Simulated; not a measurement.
# H$_{5}$NO$_{3}$Ti: what the fields show

```xyz
10

Ti   -0.0499   -0.0544    0.1400
N    -0.0479   -0.0281    2.0063
H    -0.7303    0.4731    2.5687
H     0.7438   -0.3081    2.5789
O     1.6504   -0.0600   -0.4223
H     2.0940   -0.6205   -1.0638
O    -0.9966    1.3510   -0.4389
H    -1.6894    1.4110   -1.1013
O    -0.8388   -1.5449   -0.4652
H    -1.2274   -2.2675    0.0346
```

Level of theory: RKS PBE0-D4/def2-SVP.

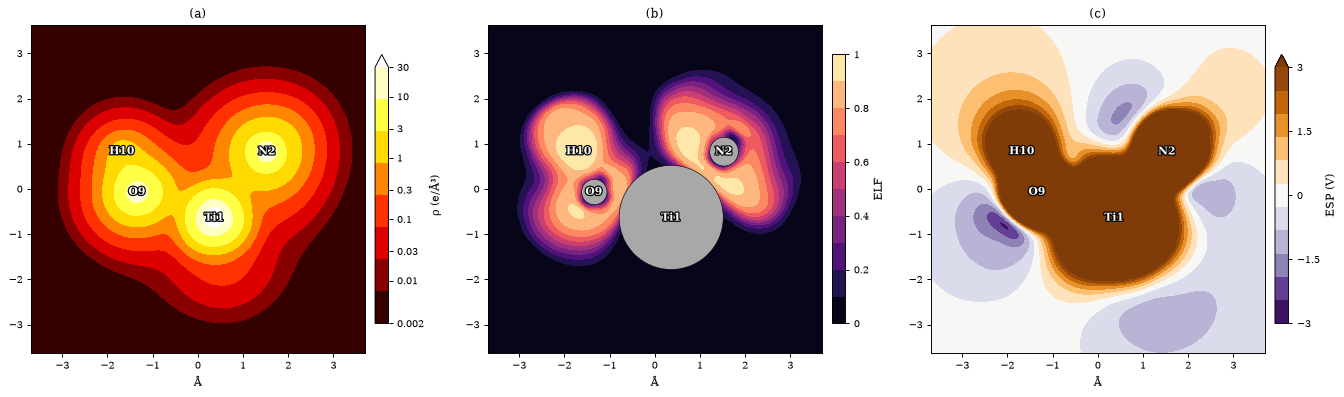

Figure 1. (a) total electron density; (b) ELF; (c) electrostatic potential on the plane of atoms N2, Ti1 and O9. Grey discs cover the atomic cores in the ELF map.

Interpret the plot.

Answer.
- The section cuts through Ti, N, O and H sites.
- Ti–O (1.79 Å): ρ at the midpoint is about 1 e/Å³; the ELF peaks at about 0.85 in the valence shell of O, 0.5 Å from its nucleus, and drops to about 0.25 between the two atoms.
- Ti–N (1.87 Å): ρ at the midpoint is about 0.97 e/Å³; the ELF peaks at about 0.85 in the valence shell of N, 0.7 Å from its nucleus, and drops to about 0.30 between the two atoms.
- O–H (0.96 Å): ρ at the midpoint is about 3.6 e/Å³; the ELF climbs to about 1 towards the hydrogen, as it does in any bond to H: a covalent bond by its length.
- In this plane, outside the dense part of the molecule, the potential is most negative (−2.3 V) near O9.

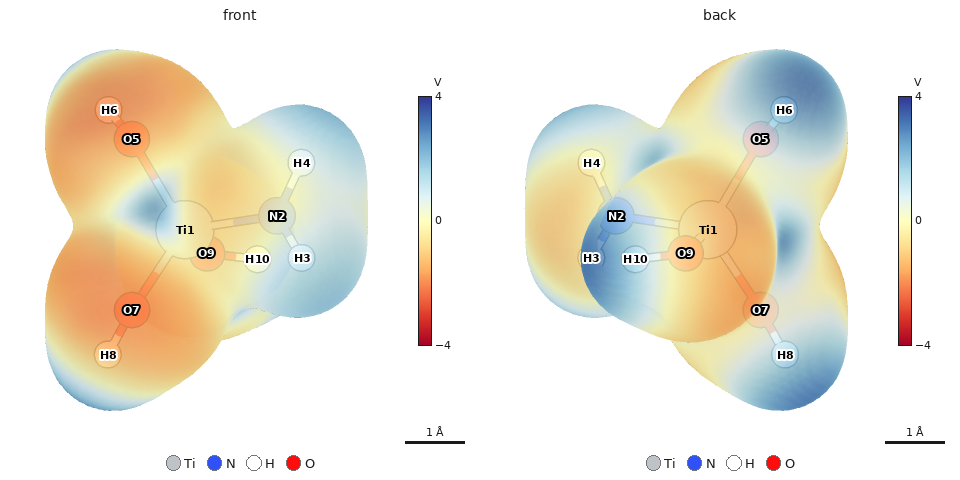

Figure 2. The electrostatic potential painted on the density surface at 0.004 e/bohr³, seen from the front and from behind; red is negative and blue positive.

Describe the electrostatic potential map.

Answer. The most negative region (about −1.9 V) lies over O5 and O7, the most positive (about +3.0 V) over H6, H8 and H10.

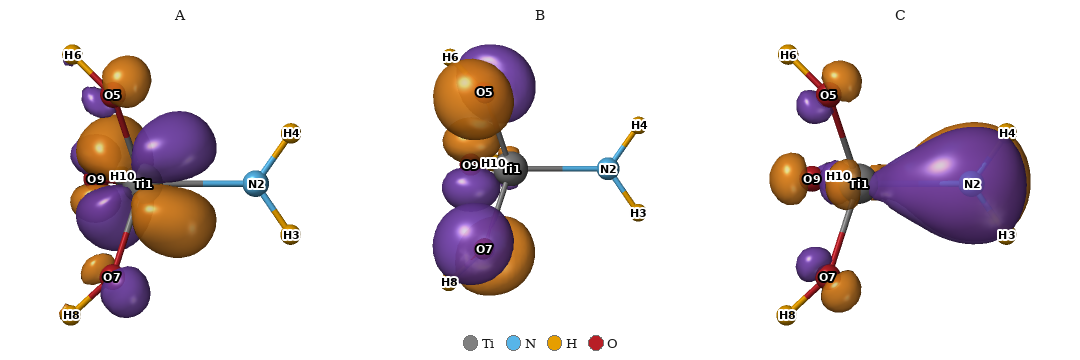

Figure 3. Three frontier orbitals at ±0.15 Å⁻³ᐟ² (orange and purple are the two phases), in no order.

Order the three orbitals by energy and name them.

Answer. B is the HOMO−1 (−8.21 eV). Its weight (Hirshfeld) is mainly on O7 (about 40 %), O5 (about 40 %) and O9 (about 10 %); largely a combination of lone pairs on O7, O5 and O9. C is the HOMO (−7.10 eV). Its weight (Hirshfeld) is mainly on N2 (about 65 %) and Ti1 (about 15 %); largely a lone pair of N2. A is the LUMO (−0.69 eV). By Hirshfeld shares it lies mainly on Ti1 (about 75 %).

What is the HOMO–LUMO gap?

Answer. 6.41 eV between the orbital energies.

Timing: a run of the PBE0-D4/def2-SVP relaxation behind this (10 atoms in its input) took 65 s (wall time) on 2 threads of Intel Xeon Platinum 8259CL (Skylake/Cascade Lake), with a peak memory of 0.29 GiB. The command was `dft run input.yaml --threads 2 --pin off --max-ram 3072MiB --backend cpu --events-out ev --progress --plain --runs-dir out`. The host was shared, so the time is rough. The program was a development build.
